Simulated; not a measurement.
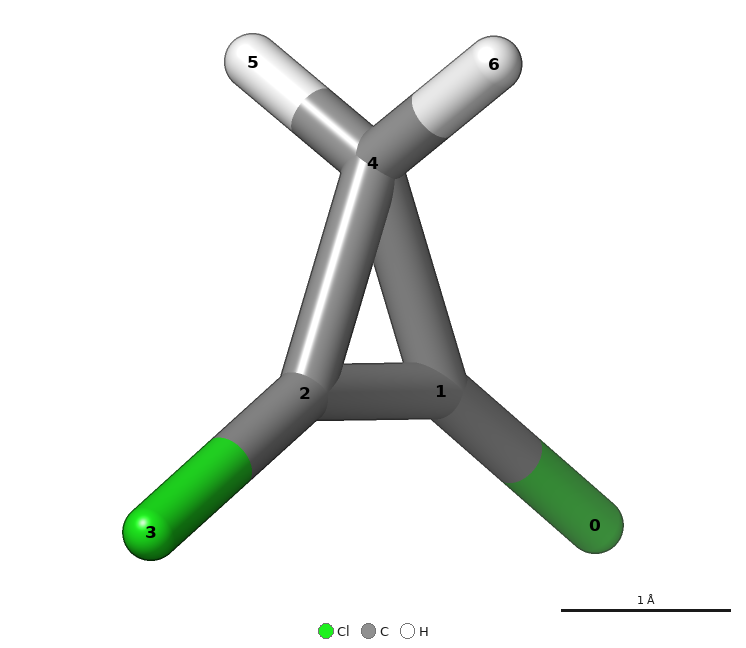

The picture shows the input geometry. Atoms are numbered from 0, in the order of the input.

Input:

```yaml
crystal:
  periodic: [false, false, false]
  atoms:
    - {symbol: Cl, position_ang: [-0.050691, -1.075444, 2.242124]}
    - {symbol: C, position_ang: [-0.018453, -0.445229, 0.694402]}
    - {symbol: C, position_ang: [-0.046237, -0.598865, -0.582399]}
    - {symbol: Cl, position_ang: [-0.141650, -1.578446, -1.933356]}
    - {symbol: C, position_ang: [0.074794, 0.818929, -0.107749]}
    - {symbol: H, position_ang: [1.034836, 1.331225, -0.190308]}
    - {symbol: H, position_ang: [-0.791498, 1.479830, -0.168412]}
basis:
  gaussian: {orbitals: "6-31G*"}
hamiltonian: {xc: {name: PBE}, dispersion: d4}
md: {timestep: 1 fs, n_steps: 30, ensemble: nve, temperature: 700, initial_velocities: maxwell_boltzmann, seed: 126}
```

It was started with:

```sh
dft run in.yaml --threads 2 --pin off --events-out ev --progress --plain --max-ram 4352MiB
```

Output (its end):

```
mean field -28170.70923733 eV, -1035.2544696795 hartree, gradient 1.9e-5 eV, S^2 0.000000; 1 other end points of the search recorded, 0 dependent functions left out
the calculation of the forces begins
reference -28170.70926244 eV, -1035.2544706021 hartree; 27, 27 occupied and 60, 60 virtual orbitals, 1027 factors
md step    30: t =    30.00 fs  T =   273.1 K  F+E_penalty+E_count = -28170.88280196 eV  E_kin = 0.176506 eV  conserved = -28170.70629605 eV  (51 SCF iters, 3 dispersion substeps)
Total energy: -28170.88282707 eV, -1035.2608489846 hartree
Atom 0 at    -0.088802    -0.997375     2.373051 Å, force     0.280482    -0.261313    -0.770687 eV/Å
Atom 1 at     0.184712    -0.550924     0.726193 Å, force    -0.711015    -0.079668     0.671683 eV/Å
Atom 2 at     0.130743    -0.661218    -0.579637 Å, force    -0.139137    -1.066189    -1.253050 eV/Å
Atom 3 at    -0.190636    -1.562738    -2.099658 Å, force     0.486508     0.703537     1.607035 eV/Å
Atom 4 at    -0.008299     0.730335    -0.052113 Å, force    -0.841950     0.256003    -0.222751 eV/Å
Atom 5 at     0.831993     1.433725    -0.048110 Å, force    -0.084707     0.316180    -0.339821 eV/Å
Atom 6 at    -1.065149     1.137393    -0.141168 Å, force     1.009819     0.131450     0.307591 eV/Å
Dipole moment:    -0.025555     0.183938     0.046201 e Å
```

Self-consistency was reached.

Run time: the run behind this (7 atoms in its input) took 44 s of wall time on 2 threads of Arm Neoverse V1. The host was shared, so the time is rough. The program was a development build.
